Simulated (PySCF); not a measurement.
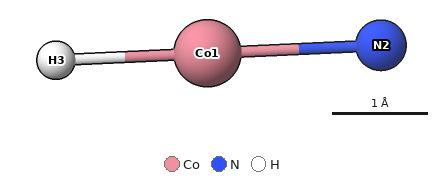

The structure as given in the input (ball-and-stick view, seen at a tilt; atoms are numbered from 1 in the order of the input). Sticks mark near contacts.

CoNH: frequency calculation

System: CoNH, multiplicity 2.
Method: UKS-based PBE0, Co def2-TZVP, N def2-TZVP, H def2-TZVP; non-relativistic Hamiltonian; density fitting (PySCF 2.14.0).

**The program's output**
```
init E= -1437.69313879139
  alpha nocc = 18  HOMO = -0.261044169311464  LUMO = -0.101094466873192
  beta  nocc = 17  HOMO = -0.283502741796682  LUMO = -0.138914955150792
  HOMO = -0.261044169311  LUMO = -0.138914955151  gap/eV = 3.32331
cycle= 1 E= -1437.6931387914  delta_E= -4.09e-12  |g|= 4.32e-06  |ddm|= 5.35e-06
  alpha nocc = 18  HOMO = -0.261045353419515  LUMO = -0.101092870281792
  beta  nocc = 17  HOMO = -0.283503191017791  LUMO = -0.138913912393164
  HOMO = -0.26104535342  LUMO = -0.138913912393  gap/eV = 3.32337
Extra cycle  E= -1437.69313879137  delta_E= 2.34e-11  |g|= 1.2e-05  |ddm|= 8.26e-06
converged SCF energy = -1437.69313879137  <S^2> = 2.570139  2S+1 = 3.3586539
```

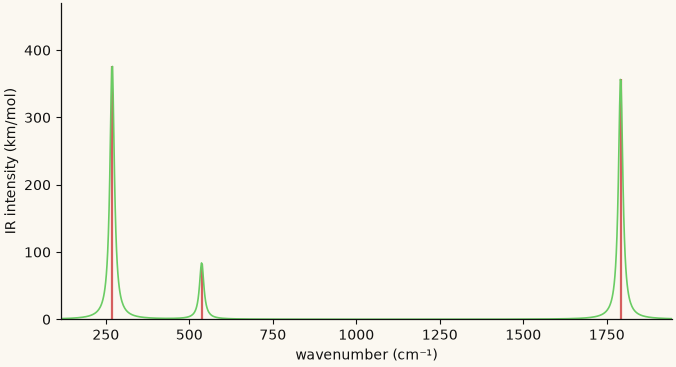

Harmonic infrared spectrum, unscaled: sticks (degenerate modes added up, dark ones marked on the axis) with a Lorentzian envelope of 16 cm⁻¹ full width, scaled to the tallest stick. 4 modes from 269 to 1792 cm⁻¹, none imaginary. The strongest line is at 269 cm⁻¹ (376 km/mol). All modes, in cm⁻¹ (km/mol): 269 (188), 269 (188), 537 (83), 1792 (357).

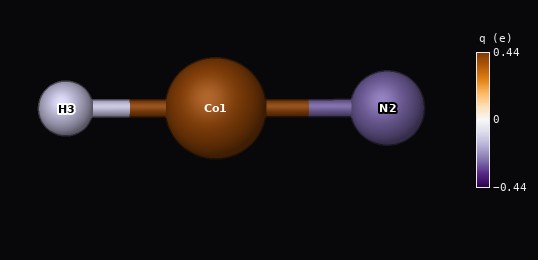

Mulliken charges, as the colour of each atom (ball-and-stick view, seen on its broad side; atoms are numbered from 1 in the order of the input). By element: Co +0.42, N −0.28 and H −0.14 e.

This output came from the following input.

**Input file**
```python
from pyscf import gto, scf, dft
mol = gto.M(atom='''
Co    -0.000000    -0.000000     0.325776
N      0.000000     0.000000    -1.509813
H     -0.000000     0.000000     1.927931''',
    basis={'Co': 'def2-TZVP', 'N': 'def2-TZVP', 'H': 'def2-TZVP'},
    charge=0, spin=1)
mf = dft.UKS(mol, xc='PBE0')
mf.grids.atom_grid = (75, 302)
aux = {'Co': 'def2-universal-JKFIT', 'N': 'def2-universal-JKFIT', 'H': 'def2-universal-JKFIT'}
mf = mf.density_fit(auxbasis=aux)
mf.conv_tol = 1e-09
mf.diis_space = 10
mf.max_cycle = 60
mf.verbose = 4
mf.kernel()
```

The script is an equivalent of the set-up of the self-consistent field. The run itself was carried out by a driver, which started from the orbitals of the step before it where there was one and computed the further properties.

Command:
```bash
OMP_NUM_THREADS=2 python axn.py task.json out
```

**Key numbers**

```csv
quantity,value
outcome,converged
total energy,−1437.693139 hartree
⟨S²⟩,2.570
zero-point energy,0.006530 hartree
dipole moment,0.60 D
"wavenumbers, lowest and highest",269 and 1792 cm⁻¹
hardware,"2 threads of Arm Neoverse V1, 24 GiB of memory available, shared host"
wall time,36 s (CPU time 65 s)
peak memory,0.83 GiB
```

**Notes**

Checks after the run noted: the SCF density has lower symmetry than the nuclear frame; spin contamination. ⟨S²⟩ is 2.57 against 0.75 for a pure state: the solution is spin-contaminated.
